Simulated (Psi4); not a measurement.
CH$_{5}$NSi: excited-state calculation

The run: excited-state calculation of CH$_{5}$NSi, SMILES C[Si]N. Method and program: TDA (PBE0)/cc-pVTZ, RKS (Psi4 1.11).

The geometry comes from this level: PBE0-D4/def2-TZVP.

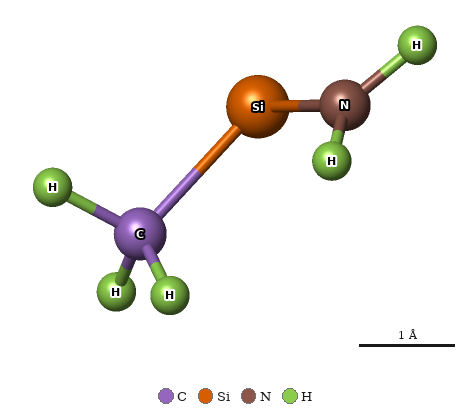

Fig. 1: The structure (ball-and-stick view, seen at a tilt). Bond lengths as drawn: C–H 1.09 to 1.10 Å, C–Si 1.90 Å, H–N 1.01 Å and N–Si 1.71 Å.

The input (input.inp):
```python
memory 1.6 GB

molecule mol {
  0 1
  C     -1.24721924     1.55845713    -1.04331779
  Si     1.82131804     1.23550294     0.80823586
  N      1.76160269    -1.95473270     1.30523383
  H     -1.93961489    -0.19237412    -1.89785195
  H     -1.06297095     2.99219235    -2.52108362
  H     -2.70495397     2.25822272     0.25681378
  H      3.12031578    -2.83817967     2.30565484
  H      0.42556632    -3.16661407     0.68086832
  units bohr
  symmetry c1
}

set basis cc-pVTZ
set puream true
set scf_type df
set dft_radial_points 99
set dft_spherical_points 590
set save_jk true

from psi4.driver.procrouting.response.scf_response import tdscf_excitations
E, wfn = energy("pbe0", return_wfn=True)
states = tdscf_excitations(wfn, states=3, tda=True)
```

Hardware: 1 thread of Intel Xeon (Sapphire Rapids), 16 GiB of memory available, shared host.

Run as:
```bash
psi4 -i input.inp -o input.out -n 1
```

What the program printed:
```
Psi4 1.11 release

   => Loading Basis Set <=

    Name: CC-PVTZ
    Role: ORBITAL
    Keyword: BASIS

         ---------------------------------------------------------
                                   SCF
                              RKS Reference
                        1 Threads,   1525 MiB Core
         ---------------------------------------------------------

  ==> Geometry <==

    Molecular point group: c1
    Full point group: C1

    Geometry (in Bohr), charge = 0, multiplicity = 1:

       Center              X                  Y                   Z               Mass
    ------------   -----------------  -----------------  -----------------  -----------------
         C           -2.238042630058     1.135871528608    -1.503924917991    12.000000000000
         SI           0.830494649942     0.812917338608     0.347628732009    27.976926534650
         N            0.770779299942    -2.377318301392     0.844626702009    14.003074004430
         H           -2.930438280058    -0.614959721392    -2.358459077991     1.007825032230
         H           -2.053794340058     2.569606748608    -2.981690747991     1.007825032230
         H           -3.695777360058     1.835637118608    -0.203793347991     1.007825032230
         H            2.129492389942    -3.260765271392     1.845047712009     1.007825032230
         H           -0.565257070058    -3.589199671392     0.220261192009     1.007825032230

  Running in c1 symmetry.

  Rotational constants: A =      0.66009  B =      0.25140  C =      0.18836 [cm^-1]
  Rotational constants: A =  19788.85270  B =   7536.82245  C =   5646.94386 [MHz]
  Nuclear repulsion =  100.369090676584037

  Charge       = 0
  Multiplicity = 1
  Electrons    = 32
  Nalpha       = 16
  Nbeta        = 16

  ==> Algorithm <==

  SCF Algorithm Type is DF.
  DIIS enabled.
  MOM disabled.
  Fractional occupation disabled.
  Guess Type is SAD.
  Energy threshold   = 1.00e-06
  Density threshold  = 1.00e-06
  Integral threshold = 1.00e-12

  ==> Primary Basis <==

  Basis Set: CC-PVTZ
    Blend: CC-PVTZ
    Number of shells: 62
    Number of basis functions: 164
    Number of Cartesian functions: 184
    Spherical Harmonics?: true
    Max angular momentum: 3

  ==> DFT Potential <==

   => LibXC <=

    Version 7.1.2

   => Composite Functional: PBE0 <=

    PBE0 Hyb-GGA Exchange-Correlation Functional

    Deriv               =              1
    GGA                 =           TRUE
    Meta                =          FALSE

    Exchange Hybrid     =           TRUE
    MP2 Hybrid          =          FALSE

   => Exchange Functionals <=

    0.7500   Perdew, Burke & Ernzerhof

   => Exact (HF) Exchange <=

    0.2500               HF

   => Correlation Functionals <=

    1.0000   Perdew, Burke & Ernzerhof

   => LibXC Density Thresholds  <==

    XC_HYB_GGA_XC_PBEH:  1.00E-15

   => Molecular Quadrature <=

    Radial Scheme          =       TREUTLER
    Pruning Scheme         =           NONE
    Nuclear Scheme         =       TREUTLER

    Blocking Scheme        =         OCTREE
    BS radius alpha        =              1
    Pruning alpha          =              1
    Radial Points          =             99
    Spherical Points       =            590
    Total Points           =         444207
    Total Blocks           =           3171
    Max Points             =            256
    Max Functions          =            164
    Weights Tolerance      =       1.00E-15

   => Loading Basis Set <=

    Name: (CC-PVTZ AUX)
    Role: JKFIT
    Keyword: DF_BASIS_SCF

  ==> Integral Setup <==

  DFHelper Memory: AOs need 0.091 GiB; user supplied 0.091 GiB.
  SCF_SUBTYPE=INCORE selected. In-core MEM_DF algorithm will be used.
  Using in-core AOs.

  ==> MemDFJK: Density-Fitted J/K Matrices <==

    J tasked:                   Yes
    K tasked:                   Yes
    wK tasked:                   No
    Memory [MiB]:                93
    Algorithm:                 Core
    Schwarz Cutoff:           1E-12
    Mask sparsity (%):       1.7029
    Fitting Condition:        1E-10

   => Auxiliary Basis Set <=

  Basis Set: (CC-PVTZ AUX)
    Blend: CC-PVTZ-JKFIT
    Number of shells: 137
    Number of basis functions: 429
    Number of Cartesian functions: 512
    Spherical Harmonics?: true
    Max angular momentum: 4

  Cached 50.0% of DFT collocation blocks in 0.837 [GiB].

  Minimum eigenvalue in the overlap matrix is 1.4982241825E-03.
  Reciprocal condition number of the overlap matrix is 2.1852074557E-04.
    Using symmetric orthogonalization.

  ==> Pre-Iterations <==

  SCF Guess: Superposition of Atomic Densities via on-the-fly atomic UHF (no occupation information).

   -------------------------
    Irrep   Nso     Nmo
   -------------------------
     A        164     164
   -------------------------
    Total     164     164
   -------------------------

  ==> Iterations <==

                           Total Energy        Delta E     RMS |[F,P]|

   @DF-RKS iter SAD:  -384.50145442711090   -3.84501e+02   0.00000e+00
   @DF-RKS iter   1:  -384.71092985342528   -2.09475e-01   6.21565e-03 DIIS/ADIIS
   @DF-RKS iter   2:  -384.14173083792298    5.69199e-01   8.33669e-03 DIIS/ADIIS
   @DF-RKS iter   3:  -385.13533948452016   -9.93609e-01   1.49236e-03 DIIS/ADIIS
   @DF-RKS iter   4:  -385.16141463100695   -2.60751e-02   6.31767e-04 DIIS/ADIIS
   @DF-RKS iter   5:  -385.16653778314304   -5.12315e-03   1.25937e-04 DIIS/ADIIS
   @DF-RKS iter   6:  -385.16674907848147   -2.11295e-04   2.07096e-05 DIIS
   @DF-RKS iter   7:  -385.16675521498740   -6.13651e-06   3.39788e-06 DIIS
   @DF-RKS iter   8:  -385.16675539410159   -1.79114e-07   9.99543e-07 DIIS
  Energy and wave function converged.

  ==> Post-Iterations <==

   Electrons on quadrature grid:
      Ntotal   =   31.9999998567 ; deviation = -1.433e-07

    Orbital Energies [Eh]
    ---------------------

    Doubly Occupied:

       1A    -66.252636     2A    -14.379427     3A    -10.198364
       4A     -5.316353     5A     -3.653916     6A     -3.649168
       7A     -3.645488     8A     -0.880297     9A     -0.709054
      10A     -0.516357    11A     -0.511916    12A     -0.413247
      13A     -0.408322    14A     -0.350220    15A     -0.303289
      16A     -0.220752

    Virtual:

      17A     -0.037566    18A      0.035071    19A      0.050829
      20A      0.089548    21A      0.102463    22A      0.119478
      23A      0.133990    24A      0.148963    25A      0.226801
      26A      0.239351    27A      0.252485    28A      0.278670
      29A      0.286756    30A      0.292170    31A      0.305790
      32A      0.332783    33A      0.356190    34A      0.360195
      35A      0.393131    36A      0.464878    37A      0.471427
      38A      0.484162    39A      0.503098    40A      0.521802
      41A      0.525201    42A      0.533831    43A      0.624964
      44A      0.633990    45A      0.662546    46A      0.690836
      47A      0.715942    48A      0.736457    49A      0.776047
      50A      0.878463    51A      0.880958    52A      0.917271
      53A      0.926875    54A      0.962697    55A      0.983202
      56A      0.992680    57A      1.020284    58A      1.036404
      59A      1.046413    60A      1.071982    61A      1.107186
      62A      1.133433    63A      1.161366    64A      1.205733
      65A      1.221487    66A      1.252388    67A      1.259589
      68A      1.291787    69A      1.309640    70A      1.326105
      71A      1.335686    72A      1.371626    73A      1.404604
      74A      1.469354    75A      1.497130    76A      1.509297
      77A      1.545076    78A      1.579717    79A      1.627350
      80A      1.644574    81A      1.735580    82A      1.751266
      83A      1.825924    84A      2.194078    85A      2.226230
      86A      2.255955    87A      2.296043    88A      2.336990
      89A      2.371568    90A      2.492706    91A      2.734053
      92A      2.750313    93A      2.765633    94A      2.820089
      95A      2.876853    96A      2.929692    97A      2.940302
      98A      2.967825    99A      2.996393   100A      3.032285
     101A      3.075827   102A      3.090967   103A      3.111079
     104A      3.163861   105A      3.173606   106A      3.234470
     107A      3.260348   108A      3.332548   109A      3.353393
     110A      3.422132   111A      3.447095   112A      3.449478
     113A      3.495030   114A      3.512123   115A      3.528203
     116A      3.549616   117A      3.595338   118A      3.655608
     119A      3.707048   120A      3.752349   121A      3.762915
     122A      3.827890   123A      3.890622   124A      3.903140
     125A      3.910234   126A      3.958925   127A      3.986915
     128A      4.008054   129A      4.088054   130A      4.107634
     131A      4.122211   132A      4.130608   133A      4.183697
     134A      4.220535   135A      4.239474   136A      4.328530
     137A      4.393004   138A      4.418568   139A      4.537908
     140A      4.562379   141A      4.691637   142A      4.698774
     143A      4.722360   144A      4.814851   145A      4.922380
     146A      4.977196   147A      5.047879   148A      5.082529
     149A      5.092222   150A      5.186364   151A      5.270926
     152A      5.291986   153A      5.457857   154A      5.557347
     155A      5.657690   156A      5.666244   157A      5.699834
     158A      5.850668   159A      5.883843   160A      5.909475
     161A      6.055526   162A      6.892547   163A     11.934257
     164A     12.332530

    Final Occupation by Irrep:
              A
    DOCC [    16 ]
    NA   [    16 ]
    NB   [    16 ]

  @DF-RKS Final Energy:  -385.16675539410159

   => Energetics <=

    Nuclear Repulsion Energy =            100.3690906765840367
    One-Electron Energy =                -729.4954497789428842
    Two-Electron Energy =                 270.3590376039276180
    DFT Exchange-Correlation Energy =     -26.3994338956703629
    Empirical Dispersion Energy =           0.0000000000000000
    VV10 Nonlocal Energy =                  0.0000000000000000
    Total Energy =                       -385.1667553941015854

Computation Completed

Properties will be evaluated at   0.000000,   0.000000,   0.000000 [a0]

Properties computed using the SCF density matrix

 Multipole Moments:

 ------------------------------------------------------------------------------------
     Multipole            Electronic (a.u.)      Nuclear  (a.u.)        Total (a.u.)
 ------------------------------------------------------------------------------------

 L = 1.  Multiply by 2.5417464519 to convert [e a0] to [Debye]
 Dipole X            :          3.1999109           -3.5216502           -0.3217394
 Dipole Y            :          0.7610799           -1.5048370           -0.7437571
 Dipole Z            :          1.6647102           -1.7229946           -0.0582844
 Magnitude           :                                                    0.8124579

 ------------------------------------------------------------------------------------

	total time  =         23 seconds =       0.38 minutes

******************************************************************************************
**********                               WARNING                                **********
**********       The names of excited state variables changed between 1.5       **********
**********     and 1.6. For a quick solution, remove the symmetry specifier     **********
**********   from the variable name. For full details, see 'Notes on Psivars'   **********
**********                        in the documentation.                         **********
******************************************************************************************

         ---------------------------------------------------------
                         TDSCF excitation energies
         ---------------------------------------------------------

  ==> Options <==

     Residual threshold  : 1.0000e-04
     Initial guess       : denominators
     Reference           : RHF
     Solver type         : TDA (Davidson)

  ==> Requested Excitations <==

      3 singlet states with A symmetry

  ==> Seeking the lowest 3 singlet states with A symmetry

                         Generalized Davidson Solver

  ==> Options <==

    Max number of iterations        = 60
    Eigenvector tolerance           = 1.0000e-04
    Max number of expansion vectors = 600

  => Iterations <=
                           Max[D[value]]     Max[|R|]   # vectors
  DavidsonSolver iter   1:   2.44361e-01  7.61883e-02     12
  DavidsonSolver iter   2:   8.11990e-03  1.54219e-02     15
  DavidsonSolver iter   3:   2.32805e-04  3.89710e-03     18
  DavidsonSolver iter   4:   2.11526e-05  1.54145e-03     21
  DavidsonSolver iter   5:   4.19727e-06  5.88511e-04     24
  DavidsonSolver iter   6:   3.49036e-07  1.09551e-04     25
  DavidsonSolver iter   7:   1.18300e-08  6.65497e-05     26      Converged

******************************************************************************************
**********                               WARNING                                **********
**********  Length-gauge rotatory strengths are **NOT** gauge-origin invariant  **********
******************************************************************************************

                                    Excitation Energy         Total Energy        Oscillator Strength             Rotatory Strength
     #   Sym: GS->ES (Trans)        au              eV              au          au (length)    au (velocity)    au (length)    au (velocity)
    ---- -------------------- --------------- --------------- --------------- --------------- --------------- --------------- ---------------
     1        A->A (1 A)       0.14648         3.98596        -385.02027       0.0646          0.0020          0.0035         -0.0010
     2        A->A (1 A)       0.21789         5.92899        -384.94887       0.0554          0.0311         -0.0010          0.0051
     3        A->A (1 A)       0.23908         6.50563        -384.92768       0.2084          0.1027          0.0143          0.0165

Contributing excitations
Only contributions with abs(coeff) > 1.00e-01 will be printed:

Excited State    1 (1 A):   0.14648 au   311.05 nm f = 0.0646
  Sums of squares: Xssq =  1.000000e+00
     14a  ->  17a     0.121172 ( 1.468%)
     16a  ->  17a    -0.982018 (96.436%)

Excited State    2 (1 A):   0.21789 au   209.12 nm f = 0.0554
  Sums of squares: Xssq =  1.000000e+00
     15a  ->  17a    -0.329708 (10.871%)
     16a  ->  18a    -0.917866 (84.248%)
     16a  ->  19a    -0.187437 ( 3.513%)

Excited State    3 (1 A):   0.23908 au   190.58 nm f = 0.2084
  Sums of squares: Xssq =  1.000000e+00
     15a  ->  17a     0.177577 ( 3.153%)
     16a  ->  18a     0.123342 ( 1.521%)
     16a  ->  19a    -0.961001 (92.352%)

******************************************************************************************
**********                               WARNING                                **********
**********       The names of excited state variables changed between 1.5       **********
**********     and 1.6. For a quick solution, remove the symmetry specifier     **********
**********   from the variable name. For full details, see 'Notes on Psivars'   **********
**********                        in the documentation.                         **********
******************************************************************************************

    Psi4 run time: 0:01:14.18
```

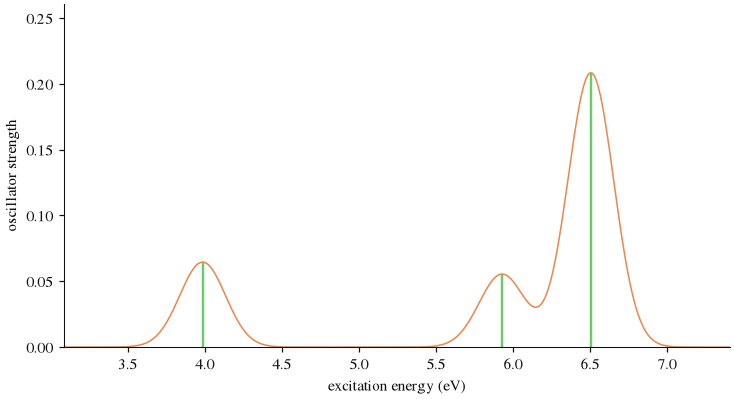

Fig. 2: Computed excitations as sticks (degenerate states added up, dark ones marked on the axis), with a Gaussian envelope of 0.35 eV full width at half maximum, scaled to the tallest. Of the 3 states the lowest lies at 3.99 eV (f = 0.065); the strongest line is at 6.51 eV, or 191 nm (f = 0.208).

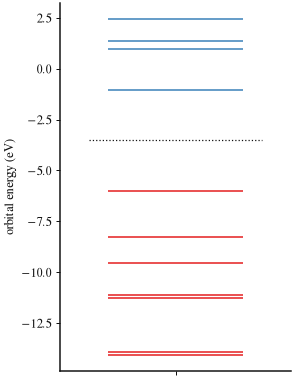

Fig. 3: Orbital energies near the frontier; the dotted line parts filled from empty levels, and levels within 0.02 eV of each other stand side by side. Highest filled −6.01 eV, lowest empty −1.02 eV, 4.99 eV apart.

Summary:

- outcome: converged
- total energy: −385.166755 hartree
- basis functions: 164
- HOMO: −6.01 eV
- LUMO: −1.02 eV
- dipole moment: 2.07 D
- lowest excitation: 3.99 eV
- wall time: 76 s
- peak memory: 1.3 GiB
